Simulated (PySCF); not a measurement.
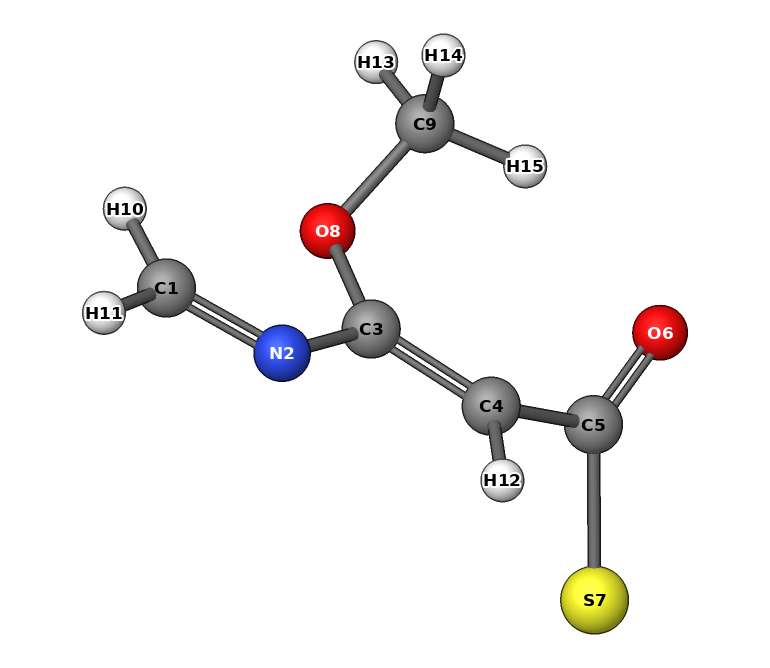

The questions are on ESP-fitted charges. State: charge −1, singlet. Computed geometry: GFN2-xTB optimisation. No frequency run is at hand to confirm it as a minimum. Properties computed with PBE0/pcSseg-1, gas phase (PySCF 2.14.0).

List the ESP-fitted charges.

| atom | value (e) |
| --- | --- |
| C1 | 0.08 |
| N2 | −0.56 |
| C3 | 0.54 |
| C4 | −0.39 |
| C5 | 0.54 |
| O6 | −0.57 |
| S7 | −0.65 |
| O8 | −0.34 |
| C9 | −0.01 |
| H10 | 0.02 |
| H11 | 0.04 |
| H12 | 0.14 |
| H13 | 0.05 |
| H14 | 0.03 |
| H15 | 0.09 |

Run time: the PBE0/pcSseg-1 NMR shielding run behind this (15 atoms in its input) took 37 s on one thread of Arm Neoverse V1, with a peak memory of 0.86 GiB. The host was shared with other jobs.
